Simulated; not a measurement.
# Geometry relaxation of Sn₂SeS (part 1 of 2)

Sn₂SeS (8 atoms in the cell), computed with DFT PBE, scalar-relativistic, plane waves, PAW, no spin polarisation.

The structure was made by a generator, so it may or may not be a known phase.

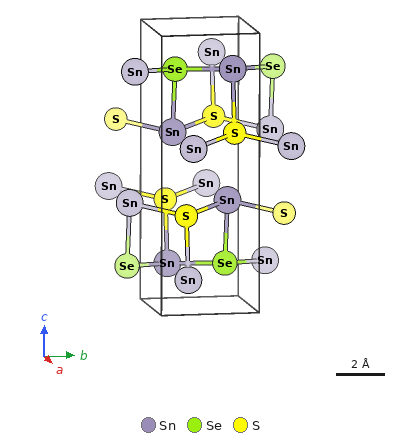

Figure 1. The input geometry (ball-and-stick view of the cell of the calculation, seen slightly off an axis; neighbours outside the cell are drawn fainter). Near neighbours in the crystal (not all of them lie inside the picture): Sn has 2 S at 2.73 Å and 1 Se at 2.82 Å; Sn has 1 S at 2.68 Å and 2 Se at 2.84 Å; Se has 3 Sn at 2.82 to 2.84 Å; S has 3 Sn at 2.68 to 2.73 Å.

**Input**
```yaml
crystal:
  lattice:
    - [4.6459404865, 0.0, 0.0195912888]
    - [0.0, 4.1664392878, 0.0]
    - [0.045033254, 0.0, 11.8456916061]
  atoms:
    - { symbol: Sn, position: [0.3542763348, 0.25, 0.6152699881] }
    - { symbol: Sn, position: [0.8840523955, 0.75, 0.8684843327] }
    - { symbol: Sn, position: [0.1159476045, 0.25, 0.1315156673] }
    - { symbol: Sn, position: [0.6457236652, 0.75, 0.3847300119] }
    - { symbol: Se, position: [0.5270992753, 0.75, 0.1519623343] }
    - { symbol: Se, position: [0.4729007247, 0.25, 0.8480376657] }
    - { symbol: S, position: [0.0172496314, 0.25, 0.3551295246] }
    - { symbol: S, position: [0.9827503686, 0.75, 0.6448704754] }
basis:
  ecutwfc: 420
kpoints:
  mp_grid: { grid: [6, 8, 4] }
hamiltonian:
  xc: pbe
scf:
  occupations: { method: gaussian, width: 0.02 }
output:
  forces: true
  stress: true
  eigenvalues: true
relax:
  adjacent_minimum: "off"
  f_tol: 0.01
  max_steps: 30
  cell: { stress_tol: 0.1, fix: [volume] }
```

Run on 1 thread of Intel Xeon (Sapphire Rapids), 32 GiB of memory available, shared host.

Launch command:
```bash
dft run input.yaml --threads 1 --pin off --max-ram 2560MiB --backend cpu --events-out ev --progress --plain --runs-dir out
```

**Log**
```
Engine: dft, x86_64-unknown-linux-gnu
Pseudopotentials: kind: paw
Pseudopotential: Sn, paw, valence charge 14, recommended cutoff 420 eV (normal), Sn.paw
Pseudopotential: Se, paw, valence charge 16, recommended cutoff 420 eV (normal), Se.paw
Pseudopotential: S, paw, valence charge 6, recommended cutoff 420 eV (normal), S.paw
Functional definition: PBE
  parameter kappa = 0.804
  parameter beta = 0.06672455060314922
  exchange = pbe_x(kappa = kappa, mu = beta*pi^2/3)
  correlation = pbe_c(beta = beta)
Crystal: 8 atoms, lattice volume = 229.294 Å³
Basis set: ecut = 420 eV, 4463 PW (Γ), exchange–correlation on 64×60×160 points (8 copies of the dense FFT grid, shifted against one another)
Bands: 60, of which v1, the nominal top of the filled ones, is band 50 counted from 1 (49 counted from 0)
Symmetry: 4 space group operations
Space group: P21/m (ITA 11), of the structure as read, at distance tolerance 6.1e-5 Å
k-points: 70 of 192
Non-local potential: Sn, projectors of the file, l = 0: 2, l = 1: 2, l = 2: 2, l = 3: 2
Non-local potential: Se, projectors of the file, l = 0: 2, l = 1: 2, l = 2: 3, l = 3: 1
Non-local potential: S, projectors of the file, l = 0: 2, l = 1: 2, l = 2: 2
PAW form: soft (Blöchl's): semilocal exchange-correlation on the pseudo side does not see the compensation charge
PAW one-centre angular grid: Sn, 590 points (default); XC on 64 Gauss nodes
PAW one-centre angular grid: Se, 590 points (default); XC on 64 Gauss nodes
PAW one-centre angular grid: S, 110 points (default); XC on 64 Gauss nodes
Initial density: superposition of atomic densities (neutral atoms: chi_scale 0, normalization atom), corrected by the library's trained network
Initial wavefunctions: pseudopotential atomic-orbital guess
Functional: x = pbe(κ = 0.804, μ = 0.2195149727645171), c = pbe(β = 0.06672455060314922)
SCF iter   1: F=—  HF=-36842.619035 eV  |F-HF|=—  |Δ(HF+E_count)|=         —  Δρ=1.63e-3  dr2=2.08e-2  ethr=1.77e-3  ⟨swp⟩=6.6  Hψ=16169  notcnv=0  defer=4
preconditioner: auto → Resta (q_TF=auto, 2.376 Å⁻¹)  ε∞=2.8  [insulator: Δε(μ)=0.850 eV  Ē_g=16.203 eV  σ=0.020 eV  W_gap=1.00  n_scr=56 (ndim 8)  ℏωp=21.9 eV  f_vac=0.003  D(μ)=0.00/eV (n_scr^D=0)  ε∞_Penn≈2.8]
SCF iter   2: F=—  HF=-36842.614376 eV  |F-HF|=—  |Δ(HF+E_count)|=   4.66e-3  Δρ=6.99e-4  dr2=1.56e-3  ethr=2.08e-5  ⟨swp⟩=2.7  Hψ=8099  notcnv=0  defer=273
SCF iter   3: F=—  HF=-36842.614532 eV  |F-HF|=—  |Δ(HF+E_count)|=   1.56e-4  Δρ=2.92e-4  dr2=2.74e-4  ethr=1.56e-6  ⟨swp⟩=3.0  Hψ=6816  notcnv=0  defer=273
SCF iter   4: F=—  HF=-36842.614638 eV  |F-HF|=—  |Δ(HF+E_count)|=   1.06e-4  Δρ=8.39e-5  dr2=1.96e-5  ethr=2.74e-7  ⟨swp⟩=2.0  Hψ=5047  notcnv=0  defer=273
SCF iter   5: F=—  HF=-36842.614478 eV  |F-HF|=—  |Δ(HF+E_count)|=   1.60e-4  Δρ=2.00e-5  dr2=1.28e-6  ethr=1.96e-8  ⟨swp⟩=2.7  Hψ=6713  notcnv=0  defer=273
SCF iter   6: F=—  HF=-36842.614478 eV  |F-HF|=—  |Δ(HF+E_count)|=   3.16e-7  Δρ=6.98e-6  dr2=2.63e-7  ethr=1.28e-9  ⟨swp⟩=2.0  Hψ=6727  notcnv=0  defer=273
SCF iter   7: F=-36842.614478 eV  HF=-36842.614478 eV  |F-HF|=4.21e-9  |Δ(HF+E_count)|=   1.17e-7  Δρ=1.75e-6  dr2=8.20e-9  ethr=1.00e-10  ⟨swp⟩=10.2  Hψ=17480  notcnv=0
SCF 1 converged in 7 iterations: F = -36842.614478 eV  dr2 = 8.20e-9
  greatest PAW one-centre occupation: 1.000 electrons in one spin orbital (limit 2), on the Se atom at site 5 (counted from 0), in its partial waves of l = 2
relax step   1: F+E_penalty+E_count = -36842.61447820 eV  Δ(F+E_penalty+E_count) = +0.000e0 eV  max|allowed force component| = 1.552e-1 eV/Å  Δτ_max = 0.0000 Å  P = -1.798 GPa  Ω = 229.294 Å³  fix = [volume]  reactions: volume -1.798 GPa  (7 SCF iters, dr2 threshold 1.00e-7 eV, accepted)
Basis set: ecut = 420 eV, 4479 PW (Γ), exchange–correlation on 64×60×160 points (8 copies of the dense FFT grid, shifted against one another)
Initial density: handed on by an earlier stage of this run
Initial wavefunctions: those handed on with the density
iter 1 solved again at ethr=3.28e-5 eV; its pass at ethr=3.10e-3 eV (dr2=3.28e-2 eV) is discarded
SCF iter   1: F=—  HF=-36842.631799 eV  |F-HF|=—  |Δ(HF+E_count)|=         —  Δρ=4.58e-3  dr2=3.24e-2  ethr=3.28e-5  ⟨swp⟩=3.0  Hψ=20964  notcnv=0
preconditioner: auto → Resta (q_TF=auto, 2.376 Å⁻¹)  ε∞=2.8  [insulator: Δε(μ)=0.969 eV  Ē_g=16.303 eV  σ=0.020 eV  W_gap=1.00  n_scr=56 (ndim 8)  ℏωp=21.9 eV  f_vac=0.007  D(μ)=0.00/eV (n_scr^D=0)  ε∞_Penn≈2.8]
SCF iter   2: F=—  HF=-36842.623817 eV  |F-HF|=—  |Δ(HF+E_count)|=   7.98e-3  Δρ=2.19e-3  dr2=7.15e-3  ethr=3.24e-5  ⟨swp⟩=3.7  Hψ=8541  notcnv=0
SCF iter   3: F=—  HF=-36842.622871 eV  |F-HF|=—  |Δ(HF+E_count)|=   9.46e-4  Δρ=4.16e-4  dr2=3.75e-4  ethr=7.15e-6  ⟨swp⟩=2.1  Hψ=8124  notcnv=0
SCF iter   4: F=—  HF=-36842.622943 eV  |F-HF|=—  |Δ(HF+E_count)|=   7.17e-5  Δρ=8.60e-5  dr2=1.85e-5  ethr=3.75e-7  ⟨swp⟩=2.9  Hψ=6920  notcnv=0
SCF iter   5: F=—  HF=-36842.622949 eV  |F-HF|=—  |Δ(HF+E_count)|=   5.94e-6  Δρ=2.29e-5  dr2=1.67e-6  ethr=1.85e-8  ⟨swp⟩=2.0  Hψ=7432  notcnv=0
SCF iter   6: F=-36842.622950 eV  HF=-36842.622950 eV  |F-HF|=7.12e-8  |Δ(HF+E_count)|=   1.35e-6  Δρ=8.03e-6  dr2=2.09e-7  ethr=8.00e-10  ⟨swp⟩=7.5  Hψ=19502  notcnv=0
SCF 2 converged in 6 iterations: F = -36842.622950 eV  dr2 = 2.09e-7
relax step   2: F+E_penalty+E_count = -36842.62294994 eV  Δ(F+E_penalty+E_count) = -8.472e-3 eV  max|allowed force component| = 1.338e-1 eV/Å  Δτ_max = 0.1058 Å  P = -0.524 GPa  Ω = 229.294 Å³  energy of the carried Pulay correction = +1.097e-17 eV  fix = [volume]  reactions: volume -0.524 GPa  (6 SCF iters, dr2 threshold 8.00e-7 eV, accepted)
Basis set: ecut = 420 eV, 4471 PW (Γ), exchange–correlation on 64×60×160 points (8 copies of the dense FFT grid, shifted against one another)
iter 1 solved again at ethr=1.71e-5 eV; its pass at ethr=3.10e-3 eV (dr2=1.71e-2 eV) is discarded
SCF iter   1: F=—  HF=-36842.635332 eV  |F-HF|=—  |Δ(HF+E_count)|=         —  Δρ=3.31e-3  dr2=1.71e-2  ethr=1.71e-5  ⟨swp⟩=3.7  Hψ=20095  notcnv=0
preconditioner: auto → Resta (q_TF=auto, 2.376 Å⁻¹)  ε∞=2.8  [insulator: Δε(μ)=0.868 eV  Ē_g=16.237 eV  σ=0.020 eV  W_gap=1.00  n_scr=56 (ndim 8)  ℏωp=21.9 eV  f_vac=0.006  D(μ)=0.00/eV (n_scr^D=0)  ε∞_Penn≈2.8]
SCF iter   2: F=—  HF=-36842.632155 eV  |F-HF|=—  |Δ(HF+E_count)|=   3.18e-3  Δρ=1.60e-3  dr2=3.62e-3  ethr=1.71e-5  ⟨swp⟩=3.2  Hψ=8375  notcnv=0
SCF iter   3: F=—  HF=-36842.632112 eV  |F-HF|=—  |Δ(HF+E_count)|=   4.31e-5  Δρ=3.32e-4  dr2=2.21e-4  ethr=3.62e-6  ⟨swp⟩=2.9  Hψ=8190  notcnv=0
SCF iter   4: F=—  HF=-36842.632065 eV  |F-HF|=—  |Δ(HF+E_count)|=   4.65e-5  Δρ=6.10e-5  dr2=1.21e-5  ethr=2.21e-7  ⟨swp⟩=3.0  Hψ=6986  notcnv=0
SCF iter   5: F=—  HF=-36842.632068 eV  |F-HF|=—  |Δ(HF+E_count)|=   2.61e-6  Δρ=1.87e-5  dr2=2.00e-6  ethr=1.21e-8  ⟨swp⟩=2.0  Hψ=7700  notcnv=0
SCF iter   6: F=-36842.632068 eV  HF=-36842.632068 eV  |F-HF|=1.54e-7  |Δ(HF+E_count)|=   5.57e-7  Δρ=7.84e-6  dr2=3.98e-7  ethr=8.00e-10  ⟨swp⟩=7.4  Hψ=19264  notcnv=0
SCF 3 converged in 6 iterations: F = -36842.632068 eV  dr2 = 3.98e-7
relax step   3: F+E_penalty+E_count = -36842.63206821 eV  Δ(F+E_penalty+E_count) = -9.118e-3 eV  max|allowed force component| = 1.716e-2 eV/Å  Δτ_max = 0.0706 Å  P = -0.925 GPa  Ω = 229.294 Å³  energy of the carried Pulay correction = +1.097e-17 eV  fix = [volume]  reactions: volume -0.925 GPa  (6 SCF iters, dr2 threshold 8.00e-7 eV, accepted)
Basis set: ecut = 420 eV, 4475 PW (Γ), exchange–correlation on 64×60×160 points (8 copies of the dense FFT grid, shifted against one another)
iter 1 solved again at ethr=1.94e-6 eV; its pass at ethr=3.10e-3 eV (dr2=1.94e-3 eV) is discarded
SCF iter   1: F=—  HF=-36842.633102 eV  |F-HF|=—  |Δ(HF+E_count)|=         —  Δρ=1.11e-3  dr2=1.95e-3  ethr=1.94e-6  ⟨swp⟩=4.1  Hψ=19548  notcnv=0
preconditioner: auto → Resta (q_TF=auto, 2.376 Å⁻¹)  ε∞=2.8  [insulator: Δε(μ)=0.878 eV  Ē_g=16.247 eV  σ=0.020 eV  W_gap=1.00  n_scr=56 (ndim 8)  ℏωp=21.9 eV  f_vac=0.005  D(μ)=0.00/eV (n_scr^D=0)  ε∞_Penn≈2.8]
SCF iter   2: F=—  HF=-36842.632713 eV  |F-HF|=—  |Δ(HF+E_count)|=   3.89e-4  Δρ=5.30e-4  dr2=3.83e-4  ethr=1.94e-6  ⟨swp⟩=3.0  Hψ=7798  notcnv=0
SCF iter   3: F=—  HF=-36842.632695 eV  |F-HF|=—  |Δ(HF+E_count)|=   1.83e-5  Δρ=1.12e-4  dr2=3.04e-5  ethr=3.83e-7  ⟨swp⟩=2.0  Hψ=7459  notcnv=0
SCF iter   4: F=—  HF=-36842.632520 eV  |F-HF|=—  |Δ(HF+E_count)|=   1.75e-4  Δρ=2.52e-5  dr2=5.39e-6  ethr=3.04e-8  ⟨swp⟩=2.0  Hψ=5152  notcnv=0
SCF iter   5: F=—  HF=-36842.632579 eV  |F-HF|=—  |Δ(HF+E_count)|=   5.93e-5  Δρ=7.86e-6  dr2=2.03e-7  ethr=5.39e-9  ⟨swp⟩=2.0  Hψ=4779  notcnv=0
SCF iter   6: F=-36842.632579 eV  HF=-36842.632579 eV  |F-HF|=1.25e-8  |Δ(HF+E_count)|=   7.22e-8  Δρ=2.58e-6  dr2=1.63e-8  ethr=1.84e-11  ⟨swp⟩=4.6  Hψ=19454  notcnv=0
SCF 4 converged in 6 iterations: F = -36842.632579 eV  dr2 = 1.63e-8
relax step   4: F+E_penalty+E_count = -36842.63257929 eV  Δ(F+E_penalty+E_count) = -5.111e-4 eV  max|allowed force component| = 1.034e-2 eV/Å  Δτ_max = 0.0206 Å  P = -0.963 GPa  Ω = 229.294 Å³  energy of the carried Pulay correction = +1.097e-17 eV  fix = [volume]  reactions: volume -0.963 GPa  (6 SCF iters, dr2 threshold 1.84e-8 eV, accepted)
iter 1 solved again at ethr=1.72e-7 eV; its pass at ethr=3.10e-3 eV (dr2=1.72e-4 eV) is discarded
SCF iter   1: F=—  HF=-36842.632979 eV  |F-HF|=—  |Δ(HF+E_count)|=         —  Δρ=3.05e-4  dr2=1.69e-4  ethr=1.72e-7  ⟨swp⟩=3.2  Hψ=19219  notcnv=0  defer=2
preconditioner: auto → Resta (q_TF=auto, 2.376 Å⁻¹)  ε∞=2.8  [insulator: Δε(μ)=0.870 eV  Ē_g=16.247 eV  σ=0.020 eV  W_gap=1.00  n_scr=56 (ndim 8)  ℏωp=21.9 eV  f_vac=0.006  D(μ)=0.00/eV (n_scr^D=0)  ε∞_Penn≈2.8]
SCF iter   2: F=—  HF=-36842.632940 eV  |F-HF|=—  |Δ(HF+E_count)|=   3.89e-5  Δρ=1.37e-4  dr2=2.80e-5  ethr=1.69e-7  ⟨swp⟩=2.7  Hψ=7006  notcnv=0
SCF iter   3: F=—  HF=-36842.632755 eV  |F-HF|=—  |Δ(HF+E_count)|=   1.85e-4  Δρ=2.99e-5  dr2=1.90e-6  ethr=2.80e-8  ⟨swp⟩=2.0  Hψ=7420  notcnv=0
SCF iter   4: F=—  HF=-36842.632816 eV  |F-HF|=—  |Δ(HF+E_count)|=   6.09e-5  Δρ=7.96e-6  dr2=2.09e-7  ethr=1.90e-9  ⟨swp⟩=2.0  Hψ=7140  notcnv=0
SCF iter   5: F=—  HF=-36842.632816 eV  |F-HF|=—  |Δ(HF+E_count)|=   2.01e-8  Δρ=1.85e-6  dr2=1.92e-8  ethr=2.09e-10  ⟨swp⟩=2.0  Hψ=6359  notcnv=0
SCF iter   6: F=-36842.632816 eV  HF=-36842.632816 eV  |F-HF|=1.43e-9  |Δ(HF+E_count)|=   2.92e-9  Δρ=7.59e-7  dr2=3.54e-9  ethr=6.69e-12  ⟨swp⟩=5.8  Hψ=15071  notcnv=0
SCF 5 converged in 6 iterations: F = -36842.632816 eV  dr2 = 3.54e-9
relax step   5: F+E_penalty+E_count = -36842.63281613 eV  Δ(F+E_penalty+E_count) = -2.368e-4 eV  max|allowed force component| = 9.290e-3 eV/Å  Δτ_max = 0.0056 Å  P = -0.951 GPa  Ω = 229.294 Å³  energy of the carried Pulay correction = -5.484e-18 eV  fix = [volume]  reactions: volume -0.951 GPa  (6 SCF iters, dr2 threshold 6.69e-9 eV, accepted)
Initial wavefunctions: pseudopotential atomic-orbital guess (no wavefunctions were taken with the density)
iter 1 solved again at ethr=4.35e-7 eV; its pass at ethr=3.10e-3 eV (dr2=4.35e-4 eV) is discarded
SCF iter   1: F=—  HF=-36842.632342 eV  |F-HF|=—  |Δ(HF+E_count)|=         —  Δρ=1.15e-4  dr2=6.56e-7  ethr=4.35e-7  ⟨swp⟩=3.0  Hψ=26285  notcnv=0
eigensolver tolerance schedule: the retry pair's looser diagonalisation over-reported the residual by 662.29 of it (diagonalisation noise at 0.10 of the residual, at the tolerance the schedule requests for it); recorded, not acted on — ethr = c·dr2/N_el stays at c = 1.0e-1
SCF iter   2: F=—  HF=-36842.632666 eV  |F-HF|=—  |Δ(HF+E_count)|=   3.24e-4  Δρ=5.80e-5  dr2=1.65e-7  ethr=6.56e-10  ⟨swp⟩=2.9  Hψ=7565  notcnv=0
SCF iter   3: F=—  HF=-36842.632816 eV  |F-HF|=—  |Δ(HF+E_count)|=   1.51e-4  Δρ=1.77e-6  dr2=4.65e-9  ethr=1.65e-10  ⟨swp⟩=2.0  Hψ=5594  notcnv=0
iter 4 did not close the SCF: its close was put off for the readings that it lacked (scf_convergence_deferred on its scf_iter line)
SCF iter   4: F=-36842.632817 eV  HF=-36842.632817 eV  |F-HF|=3.13e-10  |Δ(HF+E_count)|=   8.72e-8  Δρ=3.18e-7  dr2=1.68e-10  ethr=4.65e-12  ⟨swp⟩=2.0  Hψ=7000  notcnv=0
iter 5 did not close the SCF: its close was put off for the readings that it lacked (scf_convergence_deferred on its scf_iter line)
SCF iter   5: F=-36842.632817 eV  HF=-36842.632817 eV  |F-HF|=5.82e-11  |Δ(HF+E_count)|=  3.27e-10  Δρ=1.35e-7  dr2=3.50e-11  ethr=1.00e-12  ⟨swp⟩=1.0  Hψ=4201  notcnv=0
iter 6 did not close the SCF: its close was put off for the readings that it lacked (scf_convergence_deferred on its scf_iter line)
SCF iter   6: F=-36842.632817 eV  HF=-36842.632817 eV  |F-HF|=0.00e0  |Δ(HF+E_count)|=  7.28e-11  Δρ=3.31e-8  dr2=2.90e-12  ethr=1.00e-12  ⟨swp⟩=1.0  Hψ=4200  notcnv=0
iter 7 did not close the SCF: its close was put off for the readings that it lacked (scf_convergence_deferred on its scf_iter line)
SCF iter   7: F=-36842.632817 eV  HF=-36842.632817 eV  |F-HF|=0.00e0  |Δ(HF+E_count)|=    0.00e0  Δρ=9.71e-9  dr2=1.98e-13  ethr=1.00e-12  ⟨swp⟩=1.0  Hψ=4200  notcnv=0
SCF iter   8: F=-36842.632817 eV  HF=-36842.632817 eV  |F-HF|=7.28e-12  |Δ(HF+E_count)|=  7.28e-12  Δρ=3.99e-9  dr2=3.58e-14  ethr=1.00e-12  ⟨swp⟩=1.5  Hψ=8743  notcnv=0
SCF 6 converged in 8 iterations: F = -36842.632817 eV  dr2 = 3.58e-14
relax step   6: F+E_penalty+E_count = -36842.63281652 eV  Δ(F+E_penalty+E_count) = -3.911e-7 eV  max|allowed force component| = 9.264e-3 eV/Å  Δτ_max = 0.0000 Å  P = -0.950 GPa  Ω = 229.294 Å³  fix = [volume]  reactions: volume -0.950 GPa  stress off target by 3.65e-2 GPa on what of the cell is left free  SCF on the basis re-selected at this cell (its energy is not comparable with the rows above)  (8 SCF iters)
```

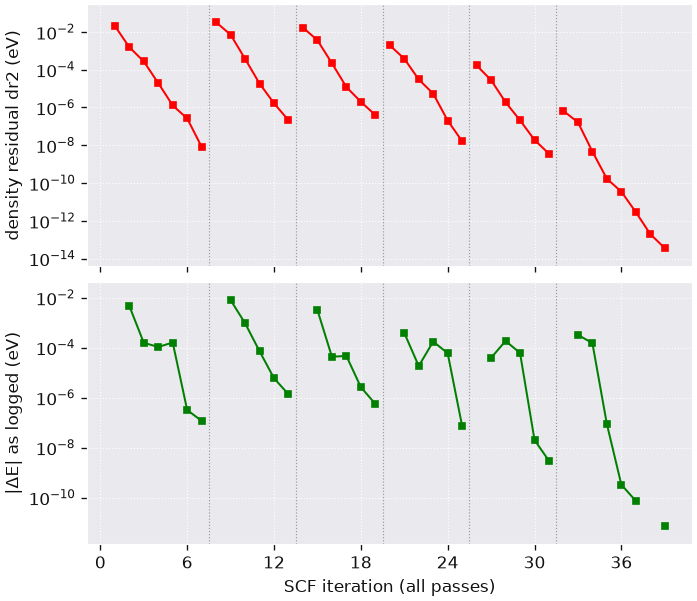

Figure 2. Convergence of the self-consistent field: density residual dr2 and size of the energy change against the SCF iteration. The dotted lines part the SCF passes of the relaxation: geometry steps, rejected trials and re-solves on a re-selected basis. The 6 passes take 6 to 8 iterations each, 39 in all.

The PBE fixed-volume relaxation behind this (8 atoms in its input) took 4 min of wall time on one thread of Intel Xeon Platinum 8488C (Sapphire Rapids). The machine was shared, and the program was a development build.
